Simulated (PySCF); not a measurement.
# Frequency calculation of SiH$_{3}$Cl

The run: frequency calculation of SiH$_{3}$Cl. Method and program: RKS PBE0-D4/def2-TZVP, density fitting (PySCF 2.14.0).

The geometry comes from this level: PBE0-D4/def2-TZVP.

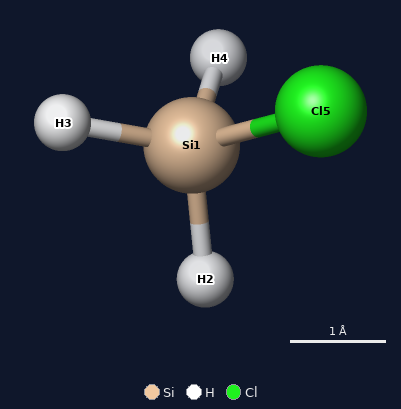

Figure 1. The structure (ball-and-stick view, seen at a tilt; atoms are numbered from 1 in the order of the input). Bond lengths as drawn: Cl–Si 2.05 Å and H–Si 1.48 Å.

**Summary**

| quantity | value |
| --- | --- |
| outcome | converged |
| total energy | −20443.3977 eV |
| hardware | 4 threads of Intel Xeon @ 2.50GHz, 180 GiB of memory available, shared host |
| wall time | 90 s (CPU time 3.8 min) |
| peak memory | 1.2 GiB |

**The input**
```python
import json, numpy as np
from pyscf import gto, scf, dft, mp, cc
EV, BOHR = 27.211386245988, 0.529177210903
mol = gto.M(atom="""
Si -0.524050 -0.612587 0.493978
H 0.218643 -1.591065 -0.332615
H -1.164198 -1.289132 1.645172
H -1.539971 0.089240 -0.323093
Cl 0.806526 0.775951 1.213450
""", basis="def2-tzvp", charge=0, spin=0, max_memory=8670, verbose=0)
def mean_field(mol, dm=None):
    mf = dft.RKS(mol, xc="pbe0").density_fit()
    mf.conv_tol = 1e-9; mf.grids.level = 4
    mf.kernel(dm0=dm)
    if not mf.converged: mf = mf.newton().run(mf.mo_coeff, mf.mo_occ)
    assert mf.converged
    return mf
def d4(mol):
    from pyscf.dispersion.dftd4 import DFTD4Dispersion
    real = gto.M(atom=[(mol.atom_pure_symbol(i), mol.atom_coord(i)) for i in range(5)], unit='B', charge=mol.charge, spin=None, basis='def2-svp', verbose=0)
    r = DFTD4Dispersion(real, xc="pbe0", atm=True).get_dispersion(grad=True); return r["energy"], r["gradient"]
def energy_and_gradient(mol, dm=None):
    mf = mean_field(mol, dm); e, g = d4(mol)
    return mf, (mf.e_tot + e) * EV, (mf.nuc_grad_method().kernel()[:5] + g) * EV / BOHR
out = {}
from pyscf.hessian import thermo
mf = mean_field(mol); n = mol.natm; h = mf.Hessian().kernel(); x0 = mol.atom_coords()
for i in range(n):
    for a in range(3):
        g = []
        for s in (1, -1):
            x = x0.copy(); x[i, a] += s * 0.005; g.append(d4(mol.set_geom_(x, unit='B', inplace=False))[1])
        h[i, :, a, :] += (g[0] - g[1]) / 0.01
for i in range(n): h[i, i] -= h[i].sum(0)  # translational sum rule: the analytic Hessian lacks the grid's response
w = thermo.harmonic_analysis(mol, h, imaginary_freq=False)['freq_wavenumber']; r = w[w > 0] * 1.239842e-4; T = [298.15, 498.15, 698.15, 898.15]
print("Vibrations: " + " ".join(f"{a:.2f}" for a in w) + f" cm⁻¹, zero-point energy {r.sum() / 2:.6f} eV")
A = [r.sum() / 2 + 8.617333e-5 * t * np.log(1 - np.exp(-r / 8.617333e-5 / t)).sum() for t in T]
out.update(energy=(mf.e_tot + d4(mol)[0]) * EV, converged=True, hessian=(h.transpose(0, 2, 1, 3).reshape(3 * n, -1) * EV / BOHR**2).round(5).tolist(), temperatures=T, free_energy=A)
out['s2'] = mf.spin_square()[0]; out['nelec'] = mol.nelec
print(f"Total energy {out['energy']:.6f} eV, <S^2> {out['s2']:.4f}")
json.dump(out, open("out.json", "w"), default=float)
```

Run as:
```bash
OMP_NUM_THREADS=4 python run.py
```

**Log**
```
Vibrations: 552.45 656.26 656.59 943.29 946.70 946.91 2247.08 2259.48 2260.09 cm⁻¹, zero-point energy 0.710978 eV
Total energy -20443.397723 eV, <S^2> 0.0000
```

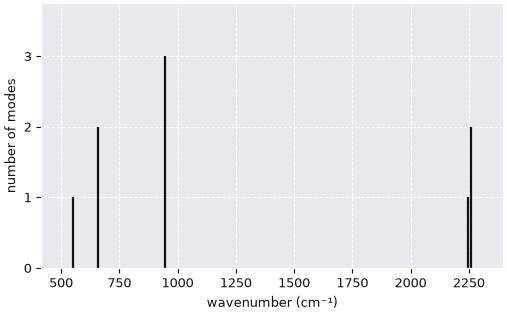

Figure 2. Harmonic vibrational wavenumbers from the force constants; neighbouring modes closer than 8 cm⁻¹ are counted in one stick. 9 modes from 552 to 2260 cm⁻¹, none imaginary.
